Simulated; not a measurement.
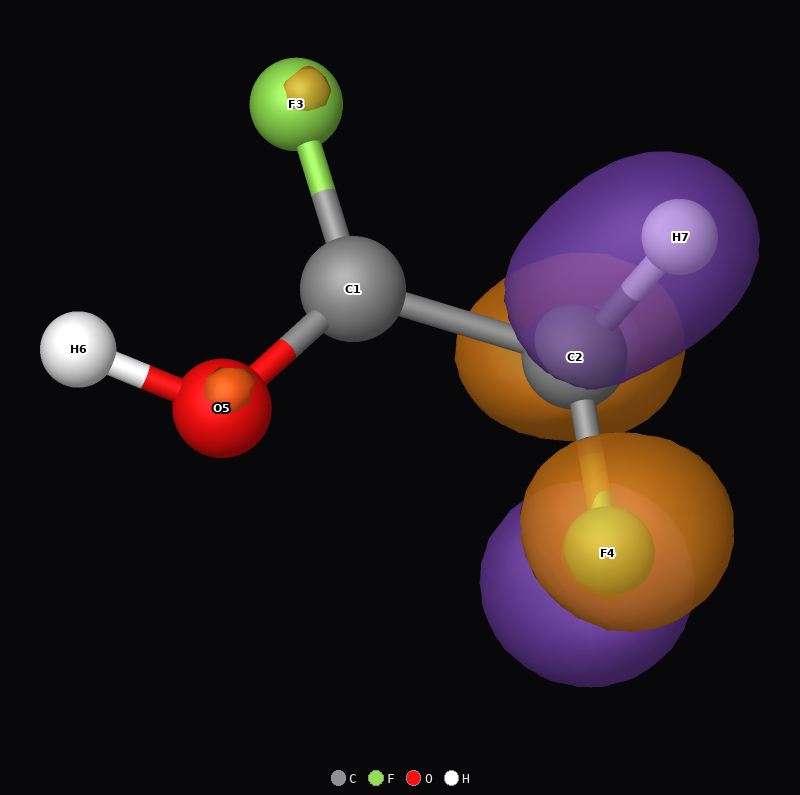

*C$_{2}$H$_{3}$F$_{2}$O (SMILES O[C+](F)CF) (charge +1). The HOMO at ±0.2 Å⁻³ᐟ² (orange and purple are the two phases), seen at a tilt.*

Geometry: r2SCAN-D4/def2-SVP.

Theory: isolated molecule in a Gaussian basis; Kohn-Sham density functional theory, functional PBE0.

```xyz
8

C    -0.0542    0.6418    0.2469
C     0.8827   -0.1573    1.0695
F     0.4055    1.6427   -0.3948
F     0.2443   -1.1642    1.6730
O    -1.2726    0.3560    0.1714
H    -1.8176    0.9464   -0.4015
H     1.3594    0.5418    1.7924
H     1.6928   -0.5088    0.3922
```

> Describe this orbital and give its energy.

Its weight (Hirshfeld) is mainly on F4 (about 55 %), C2 (about 20 %), H7 (about 10 %) and H8 (about 10 %). Its energy is −16.27 eV.

Time and hardware: the run behind this (8 atoms in its input) took 9 s on one thread of AMD EPYC (Zen 3). The host was shared, and the program was a development build.
